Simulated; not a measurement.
System: LiB3Pt, space group P6/mmm, 5 atoms in the cell.

```
Li B Pt
1.0
     3.68118    0.00000    0.00000
    -1.84059    3.18800    0.00000
     0.00000    0.00000    4.30699
Li B Pt
1 3 1
Direct
  0.00000 0.00000 0.50000
  0.50000 0.00000 0.50000
  0.00000 0.50000 0.50000
  0.50000 0.50000 0.50000
  0.00000 0.00000 0.00000
```

Level of theory: DFT PBE, scalar-relativistic, plane waves, PAW, no spin polarisation, 12×12×10 k mesh, 420 eV cutoff, Gaussian smearing of 0.1 eV.

What does the calculation give for the electronic structure? The path is Γ–M–K–Γ–A–L–H–A|L–M|H–K.

A metal: bands cross the Fermi level along this path. Bands cross the Fermi level on every line of the path. At Γ the nearest levels lie 0.47 eV below and 2.31 eV above the Fermi level. The density of states at the Fermi level isn't well fixed here: it changes fast, and within 0.3 eV it runs from 0.79 to 2.5 per eV and cell.

The structure is an invented one, so it need not be a known or stable phase. Spin-orbit coupling is left out, which matters for Pt.

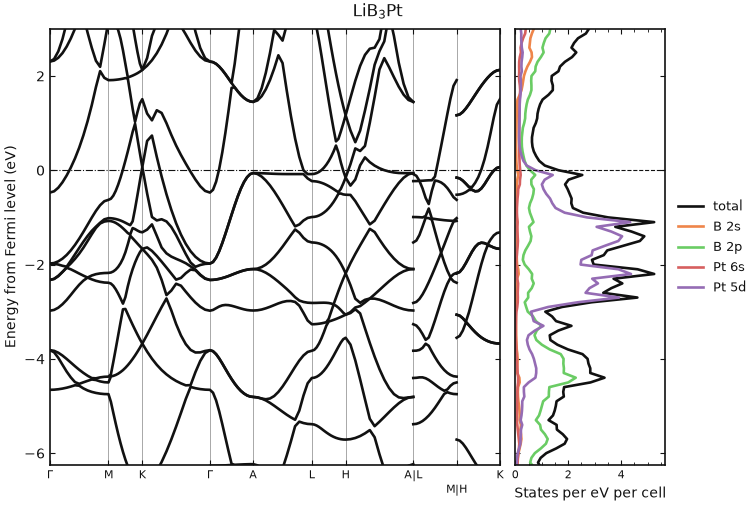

Band structure and density of states. Energies are counted from the Fermi level. The partial curves are projected on Löwdin-orthogonalised atomic shells.

Run time: the PBE single point behind this (5 atoms in its input) took 54 s of wall time on one thread of Arm Neoverse V1, with a peak memory of 0.42 GiB. The command was `dft run input.yaml --threads 1 --pin off --max-ram 2048MiB --backend cpu --events-out ev --progress --plain --runs-dir out`. The host was shared with other jobs. The program was a development build.
